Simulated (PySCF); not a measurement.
# CH6AsNSi2: core binding energies at several levels of theory, part 3 of 4

PySCF 2.14.0. Atoms count from 0.

## 6. Core holes by ΔSCF: HF, X2C

What the job is given:

```
{"job": {"kind": "xps", "xc": "HF"}, "charge": 0, "multiplicity": 1}
N     -1.707664     2.552138     0.302927
C     -1.667726     1.399710     0.174923
Si    -1.518214    -0.439281    -0.055583
As     0.384890    -0.759062    -1.414035
Si     1.854225     0.153045     0.219874
H     -1.418022    -1.032647     1.307638
H     -2.760849    -0.899781    -0.734896
H      0.560713    -2.183555    -0.891287
H      3.224975    -0.356084    -0.079095
H      1.468525    -0.225964     1.612866
H      1.815287     1.635589     0.072295
```

Level: delta-SCF UKS HF, pcX-2 on the ionised atom, pcseg-1 elsewhere, spin-free X2C.

What it wrote:

```text
ground state, core basis on atom 0 (N), 152 functions
  cycle   1  E = -2928.13430675  |g| = 5.11e-01
  cycle   2  E = -2928.19480069  |g| = 4.29e-01
  cycle   3  E = -2928.23532464  |g| = 7.43e-02
  cycle   4  E = -2928.23791049  |g| = 2.04e-02
  cycle   5  E = -2928.23812629  |g| = 4.77e-03
  cycle   6  E = -2928.23814023  |g| = 1.75e-03
  cycle   7  E = -2928.23814162  |g| = 3.89e-04
  E(ground) = -2928.23814162 Eh
hole in N 1s of atom 0
  cycle   1  E = -2912.64035721  |g| = 1.82e+00
  cycle   2  E = -2912.89728400  |g| = 1.24e+00
  cycle   3  E = -2913.32706359  |g| = 2.20e-01
  cycle   4  E = -2913.34587376  |g| = 5.84e-02
  cycle   5  E = -2913.34822943  |g| = 2.75e-02
  cycle   6  E = -2913.35036486  |g| = 2.19e-02
  cycle   7  E = -2913.35280607  |g| = 1.66e-02
  cycle   8  E = -2913.35478558  |g| = 8.32e-03
  cycle   9  E = -2913.35486119  |g| = 1.60e-03
  cycle  10  E = -2913.35486688  |g| = 4.96e-04
  E(ion) = -2913.35486688 Eh   <S^2> = 1.0015   hole on atom = 1.000   binding energy = 404.995 eV
ground state, core basis on atom 1 (C), 152 functions
  cycle   1  E = -2928.23076499  |g| = 3.31e-02
  cycle   2  E = -2928.23084868  |g| = 1.96e-02
  cycle   3  E = -2928.23092261  |g| = 6.43e-03
  cycle   4  E = -2928.23093155  |g| = 2.75e-04
  E(ground) = -2928.23093155 Eh
hole in C 1s of atom 1
  cycle   1  E = -2916.96366187  |g| = 1.49e+00
  cycle   2  E = -2917.16325383  |g| = 9.83e-01
  cycle   3  E = -2917.46375062  |g| = 3.08e-01
  cycle   4  E = -2917.50046124  |g| = 5.76e-02
  cycle   5  E = -2917.50307848  |g| = 2.86e-02
  cycle   6  E = -2917.50541041  |g| = 2.77e-02
  cycle   7  E = -2917.50760684  |g| = 2.75e-02
  cycle   8  E = -2917.51317563  |g| = 2.54e-02
  cycle   9  E = -2917.49118075  |g| = 1.11e-01
  cycle  10  E = -2917.51938571  |g| = 1.46e-02
  cycle  11  E = -2917.52086330  |g| = 6.59e-03
  cycle  12  E = -2917.52095451  |g| = 3.14e-03
  cycle  13  E = -2917.52098734  |g| = 9.70e-04
  cycle  14  E = -2917.52099196  |g| = 1.54e-04
  E(ion) = -2917.52099196 Eh   <S^2> = 1.3409   hole on atom = 1.000   binding energy = 291.432 eV
ground state, core basis on atom 2 (Si), 163 functions
  cycle   1  E = -2928.29210814  |g| = 7.26e-02
  cycle   2  E = -2928.29229837  |g| = 7.49e-03
  cycle   3  E = -2928.29230944  |g| = 2.78e-03
  cycle   4  E = -2928.29231128  |g| = 1.29e-03
  cycle   5  E = -2928.29231173  |g| = 4.11e-04
  E(ground) = -2928.29231173 Eh
hole in Si 1s of atom 2
  cycle   1  E = -2859.29218610  |g| = 4.32e+00
  cycle   2  E = -2860.20550711  |g| = 1.05e+00
  cycle   3  E = -2860.33967561  |g| = 2.04e-01
  cycle   4  E = -2860.35331515  |g| = 1.13e-01
  cycle   5  E = -2860.35908207  |g| = 1.40e-02
  cycle   6  E = -2860.35923455  |g| = 4.57e-03
  cycle   7  E = -2860.35928216  |g| = 2.14e-03
  cycle   8  E = -2860.35929673  |g| = 1.21e-03
  cycle   9  E = -2860.35930276  |g| = 8.84e-04
  cycle  10  E = -2860.35930660  |g| = 7.48e-04
  cycle  11  E = -2860.35930928  |g| = 7.15e-04
  cycle  12  E = -2860.35931377  |g| = 6.81e-04
  cycle  13  E = -2860.35932523  |g| = 6.05e-04
  cycle  14  E = -2860.35933893  |g| = 5.00e-04
  cycle  15  E = -2860.35935249  |g| = 3.17e-04
  E(ion) = -2860.35935249 Eh   <S^2> = 0.7632   hole on atom = 1.000   binding energy = 1848.550 eV
hole in Si 2p of atom 2
  cycle   1  E = -2924.00520909  |g| = 1.21e+00
  cycle   2  E = -2924.27151788  |g| = 4.71e-01
  cycle   3  E = -2924.33233040  |g| = 1.27e-01
  cycle   4  E = -2924.33913103  |g| = 4.26e-02
  cycle   5  E = -2924.34014873  |g| = 9.98e-03
  cycle   6  E = -2924.34028125  |g| = 4.81e-03
  cycle   7  E = -2924.34034837  |g| = 2.55e-03
  cycle   8  E = -2924.34037268  |g| = 1.97e-03
  cycle   9  E = -2924.34039002  |g| = 1.79e-03
  cycle  10  E = -2924.34040816  |g| = 1.71e-03
  cycle  11  E = -2924.34043163  |g| = 1.64e-03
  cycle  12  E = -2924.34049112  |g| = 1.49e-03
  cycle  13  E = -2924.34058307  |g| = 1.16e-03
  cycle  14  E = -2924.34065158  |g| = 4.83e-04
  cycle  15  E = -2924.34065383  |g| = 3.21e-04
  E(ion) = -2924.34065383 Eh   <S^2> = 0.8061   hole on atom = 1.002   binding energy = 107.530 eV
  2p3/2 = 107.314 eV   2p1/2 = 107.908 eV
ground state, core basis on atom 4 (Si), 163 functions
  cycle   1  E = -2928.29015794  |g| = 7.21e-02
  cycle   2  E = -2928.29032824  |g| = 6.21e-03
  cycle   3  E = -2928.29033689  |g| = 1.43e-03
  cycle   4  E = -2928.29033778  |g| = 5.15e-04
  cycle   5  E = -2928.29033794  |g| = 1.51e-04
  E(ground) = -2928.29033794 Eh
hole in Si 1s of atom 4
  cycle   1  E = -2859.32148803  |g| = 4.32e+00
  cycle   2  E = -2860.26233838  |g| = 1.04e+00
  cycle   3  E = -2860.38453565  |g| = 1.04e-01
  cycle   4  E = -2860.38890060  |g| = 2.72e-02
  cycle   5  E = -2860.38933715  |g| = 9.16e-03
  cycle   6  E = -2860.38941027  |g| = 5.40e-03
  cycle   7  E = -2860.38944780  |g| = 2.20e-03
  cycle   8  E = -2860.38946393  |g| = 1.09e-03
  cycle   9  E = -2860.38946899  |g| = 5.24e-04
  cycle  10  E = -2860.38947022  |g| = 1.79e-04
  E(ion) = -2860.38947022 Eh   <S^2> = 0.7564   hole on atom = 1.000   binding energy = 1847.677 eV
hole in Si 2p of atom 4
  cycle   1  E = -2924.03378899  |g| = 1.20e+00
  cycle   2  E = -2924.32332868  |g| = 4.28e-01
  cycle   3  E = -2924.36729159  |g| = 3.75e-02
  cycle   4  E = -2924.36841801  |g| = 1.89e-02
  cycle   5  E = -2924.36873339  |g| = 9.70e-03
  cycle   6  E = -2924.36886644  |g| = 6.01e-03
  cycle   7  E = -2924.36896987  |g| = 2.86e-03
  cycle   8  E = -2924.36900857  |g| = 1.31e-03
  cycle   9  E = -2924.36901722  |g| = 5.07e-04
  cycle  10  E = -2924.36901837  |g| = 2.32e-04
  E(ion) = -2924.36901837 Eh   <S^2> = 0.7729   hole on atom = 1.002   binding energy = 106.705 eV
  2p3/2 = 106.496 eV   2p1/2 = 107.090 eV
```

Run time: 41 s. Hardware: 1 thread of Arm Neoverse V1, shared host; peak memory 0.64 GiB.

Binding energies by hole, beside the orbital energy of the ground state; the difference holds orbital relaxation and, for a density functional, its self-interaction error:

```
       hole  stands for                   environment  ΔSCF (eV; 2p as the shell's mean)  −ε (eV)   ⟨S²⟩
  N1s on N0          N0              nitrile nitrogen                  404.99 (doubtful)    424.4  1.002
  C1s on C1          C1                nitrile carbon                  291.43 (doubtful)    306.6  1.341
Si1s on Si2         Si2  silicon bonded to C, As, 2 H                            1848.55   1877.6  0.763
Si2p on Si2         Si2  silicon bonded to C, As, 2 H                             107.51    116.6  0.806
Si1s on Si4         Si4     silicon bonded to As, 3 H                            1847.68   1876.7  0.756
Si2p on Si4         Si4     silicon bonded to As, 3 H                             106.69    115.8  0.773
```

Doubtful: the ion did not converge, its hole moved, or its ⟨S²⟩ is well above 0.75.

With the spin-orbit splitting: Si2 2p3/2 107.31, 2p1/2 107.91 eV; Si4 2p3/2 106.50, 2p1/2 107.09 eV. The table gives each 2p level as the mean over the whole 2p shell (two parts 2p3/2, one part 2p1/2), which differs a little from the single hole in the log.

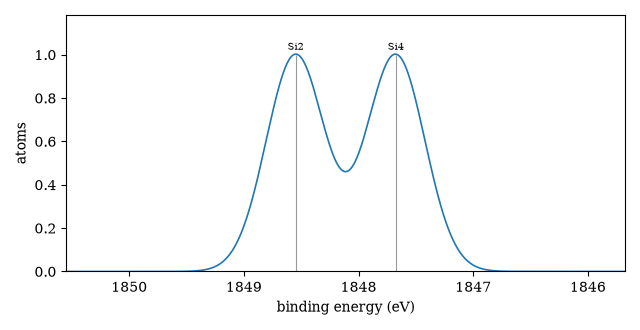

The Si1s photoelectron lines, weighted by the number of atoms. Lines are broadened to a width of 0.60 eV (Gaussian).

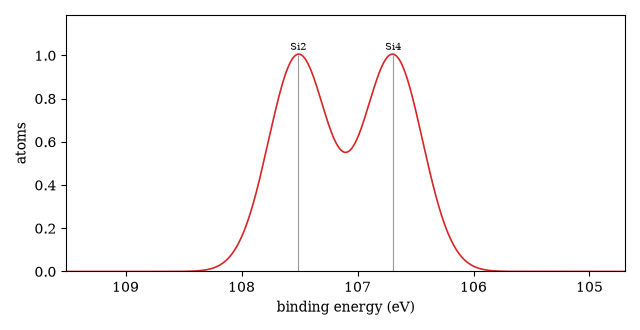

The Si2p photoelectron lines, weighted by the number of atoms. Lines are broadened to a width of 0.60 eV (Gaussian).

## 7. Core-electron binding energies: SCAN, X2C

Same as in step 6 but for these lines:

```diff
@@ -1,2 +1,2 @@
-{"job": {"kind": "xps", "xc": "HF"}, "charge": 0, "multiplicity": 1}
+{"job": {"kind": "xps", "basis": "pcX-1"}, "charge": 0, "multiplicity": 1}
 N     -1.707664     2.552138     0.302927
```

Level: delta-SCF UKS SCAN, pcX-1 on the ionised atom, pcseg-1 elsewhere, spin-free X2C.

What it wrote:

```text
ground state, core basis on atom 0 (N), 131 functions
  cycle   1  E = -2931.89137101  |g| = 3.31e-01
  cycle   2  E = -2931.75428157  |g| = 8.14e-01
  cycle   3  E = -2931.91628867  |g| = 1.68e-01
  cycle   4  E = -2931.92292675  |g| = 3.39e-02
  cycle   5  E = -2931.92328546  |g| = 1.04e-02
  cycle   6  E = -2931.92332398  |g| = 2.67e-03
  cycle   7  E = -2931.92333126  |g| = 9.43e-04
  cycle   8  E = -2931.92333213  |g| = 1.99e-04
  E(ground) = -2931.89028479 Eh
hole in N 1s of atom 0
  cycle   1  E = -2916.32812385  |g| = 1.84e+00
  cycle   2  E = -2912.21299707  |g| = 2.68e+00
  cycle   3  E = -2916.26911849  |g| = 9.88e-01
  cycle   4  E = -2916.80489439  |g| = 7.35e-01
  cycle   5  E = -2916.97538077  |g| = 3.68e-01
  cycle   6  E = -2917.02963910  |g| = 6.91e-02
  cycle   7  E = -2917.03307004  |g| = 2.42e-02
  cycle   8  E = -2917.03359135  |g| = 1.16e-02
  cycle   9  E = -2917.03375946  |g| = 6.32e-03
  cycle  10  E = -2917.03382854  |g| = 3.33e-03
  cycle  11  E = -2917.03384989  |g| = 1.19e-03
  cycle  12  E = -2917.03385344  |g| = 6.66e-04
  cycle  13  E = -2917.03385127  |g| = 1.67e-04
  E(ion) = -2917.00080248 Eh   <S^2> = 0.8192   hole on atom = 1.000   binding energy = 405.163 eV
ground state, core basis on atom 1 (C), 131 functions
  cycle   1  E = -2931.91848431  |g| = 7.57e-02
  cycle   2  E = -2931.90746247  |g| = 2.31e-01
  cycle   3  E = -2931.91965389  |g| = 1.24e-02
  cycle   4  E = -2931.91969773  |g| = 3.97e-03
  cycle   5  E = -2931.91969837  |g| = 7.52e-04
  cycle   6  E = -2931.91970145  |g| = 2.17e-04
  E(ground) = -2931.89012040 Eh
hole in C 1s of atom 1
  cycle   1  E = -2920.64687423  |g| = 1.50e+00
  cycle   2  E = -2915.51797252  |g| = 2.60e+00
  cycle   3  E = -2916.56962270  |g| = 1.81e+00
  cycle   4  E = -2920.87836891  |g| = 8.60e-01
  cycle   5  E = -2919.62032938  |g| = 1.24e+00
  cycle   6  E = -2921.17382638  |g| = 2.36e-01
  cycle   7  E = -2921.19350569  |g| = 7.90e-02
  cycle   8  E = -2921.19855743  |g| = 2.13e-02
  cycle   9  E = -2921.19903791  |g| = 1.05e-02
  cycle  10  E = -2921.19918466  |g| = 5.17e-03
  cycle  11  E = -2921.19924838  |g| = 3.12e-03
  cycle  12  E = -2921.19927903  |g| = 2.42e-03
  cycle  13  E = -2921.19928860  |g| = 8.53e-04
  cycle  14  E = -2921.19928906  |g| = 2.23e-04
  E(ion) = -2921.16779469 Eh   <S^2> = 0.8187   hole on atom = 1.000   binding energy = 291.769 eV
ground state, core basis on atom 2 (Si), 143 functions
  cycle   1  E = -2932.01809274  |g| = 1.87e-01
  cycle   2  E = -2932.01405772  |g| = 1.44e-01
  cycle   3  E = -2932.00793104  |g| = 2.15e-01
  cycle   4  E = -2932.01872775  |g| = 1.53e-02
  cycle   5  E = -2932.01879244  |g| = 4.12e-03
  cycle   6  E = -2932.01879929  |g| = 5.01e-04
  cycle   7  E = -2932.01879745  |g| = 2.42e-04
  E(ground) = -2931.94499357 Eh
hole in Si 1s of atom 2
  cycle   1  E = -2863.04305282  |g| = 4.35e+00
  cycle   2  E = -2862.40607025  |g| = 2.43e+00
  cycle   3  E = -2862.27927275  |g| = 1.71e+00
  cycle   4  E = -2863.81899140  |g| = 7.82e-01
  cycle   5  E = -2864.02419043  |g| = 3.86e-01
  cycle   6  E = -2864.10886572  |g| = 7.49e-02
  cycle   7  E = -2864.11306529  |g| = 2.54e-02
  cycle   8  E = -2864.11354296  |g| = 7.36e-03
  cycle   9  E = -2864.11357898  |g| = 1.95e-03
  cycle  10  E = -2864.11358403  |g| = 6.83e-04
  cycle  11  E = -2864.11358114  |g| = 2.28e-04
  E(ion) = -2864.04823644 Eh   <S^2> = 0.7525   hole on atom = 1.000   binding energy = 1847.565 eV
hole in Si 2p of atom 2
  cycle   1  E = -2927.69919026  |g| = 1.24e+00
  cycle   2  E = -2927.02070189  |g| = 1.47e+00
  cycle   3  E = -2927.60073273  |g| = 9.08e-01
  cycle   4  E = -2927.99398759  |g| = 2.87e-01
  cycle   5  E = -2928.02267031  |g| = 1.26e-01
  cycle   6  E = -2928.03388246  |g| = 2.32e-02
  cycle   7  E = -2928.03421131  |g| = 7.82e-03
  cycle   8  E = -2928.03425409  |g| = 2.31e-03
  cycle   9  E = -2928.03425676  |g| = 5.42e-04
  cycle  10  E = -2928.03425512  |g| = 2.82e-04
  E(ion) = -2927.97123161 Eh   <S^2> = 0.7519   hole on atom = 1.002   binding energy = 108.132 eV
  2p3/2 = 107.892 eV   2p1/2 = 108.513 eV
ground state, core basis on atom 4 (Si), 143 functions
  cycle   1  E = -2932.01778899  |g| = 1.83e-01
  cycle   2  E = -2932.01742038  |g| = 5.62e-02
  cycle   3  E = -2932.01479276  |g| = 1.16e-01
  cycle   4  E = -2932.01809239  |g| = 2.30e-02
  cycle   5  E = -2932.01822607  |g| = 4.91e-03
  cycle   6  E = -2932.01823631  |g| = 4.88e-04
  E(ground) = -2931.94470021 Eh
hole in Si 1s of atom 4
  cycle   1  E = -2863.06936605  |g| = 4.35e+00
  cycle   2  E = -2863.11096933  |g| = 2.11e+00
  cycle   3  E = -2863.62437952  |g| = 8.15e-01
  cycle   4  E = -2864.03812837  |g| = 3.76e-01
  cycle   5  E = -2864.10660072  |g| = 2.67e-01
  cycle   6  E = -2864.13447262  |g| = 1.12e-01
  cycle   7  E = -2864.14071650  |g| = 2.42e-02
  cycle   8  E = -2864.14114630  |g| = 5.73e-03
  cycle   9  E = -2864.14117056  |g| = 1.86e-03
  cycle  10  E = -2864.14117388  |g| = 5.11e-04
  cycle  11  E = -2864.14117318  |g| = 1.69e-04
  E(ion) = -2864.07591377 Eh   <S^2> = 0.7526   hole on atom = 1.000   binding energy = 1846.804 eV
hole in Si 2p of atom 4
  cycle   1  E = -2927.72461616  |g| = 1.23e+00
  cycle   2  E = -2927.50013662  |g| = 1.13e+00
  cycle   3  E = -2927.98367899  |g| = 3.05e-01
  cycle   4  E = -2928.04862539  |g| = 1.44e-01
  cycle   5  E = -2928.05053968  |g| = 1.44e-01
  cycle   6  E = -2928.06068766  |g| = 2.07e-02
  cycle   7  E = -2928.06095402  |g| = 5.19e-03
  cycle   8  E = -2928.06097268  |g| = 1.54e-03
  cycle   9  E = -2928.06097451  |g| = 4.18e-04
  E(ion) = -2927.99900965 Eh   <S^2> = 0.7531   hole on atom = 1.002   binding energy = 107.368 eV
  2p3/2 = 107.137 eV   2p1/2 = 107.757 eV
```

Run time: 27 s. Hardware: 1 thread of Arm Neoverse V1, shared host; peak memory 0.54 GiB.

The holes in one table. −ε is the ground-state orbital energy:

| hole | stands for | environment | ΔSCF (eV; 2p as the shell's mean) | −ε (eV) | ⟨S²⟩ |
| --- | --- | --- | --- | --- | --- |
| N1s on N0 | N0 | nitrile nitrogen | 405.16 | 386.2 | 0.819 |
| C1s on C1 | C1 | nitrile carbon | 291.77 | 274.4 | 0.819 |
| Si1s on Si2 | Si2 | silicon bonded to C, As, 2 H | 1847.56 | 1794.7 | 0.753 |
| Si2p on Si2 | Si2 | silicon bonded to C, As, 2 H | 108.10 | 97.6 | 0.752 |
| Si1s on Si4 | Si4 | silicon bonded to As, 3 H | 1846.80 | 1794.0 | 0.753 |
| Si2p on Si4 | Si4 | silicon bonded to As, 3 H | 107.34 | 96.9 | 0.753 |

With the spin-orbit splitting: Si2 2p3/2 107.89, 2p1/2 108.51 eV; Si4 2p3/2 107.14, 2p1/2 107.76 eV. The table gives each 2p level as the mean over the whole 2p shell (two parts 2p3/2, one part 2p1/2), which differs a little from the single hole in the log.

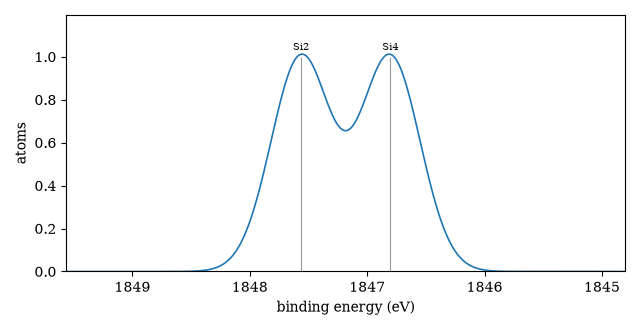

The Si1s photoelectron lines, weighted by the number of atoms. Lines are broadened to a width of 0.60 eV (Gaussian).

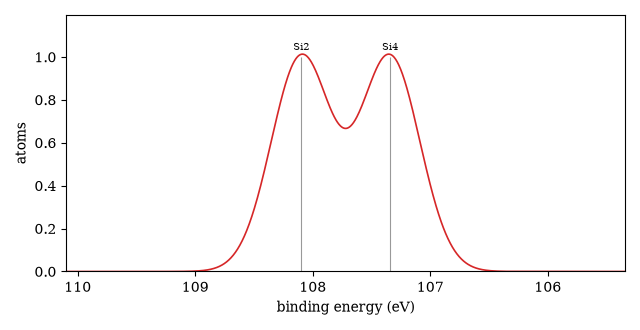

The Si2p photoelectron lines, weighted by the number of atoms. Lines are broadened to a width of 0.60 eV (Gaussian).

(Part 3 of 4 ends here.)
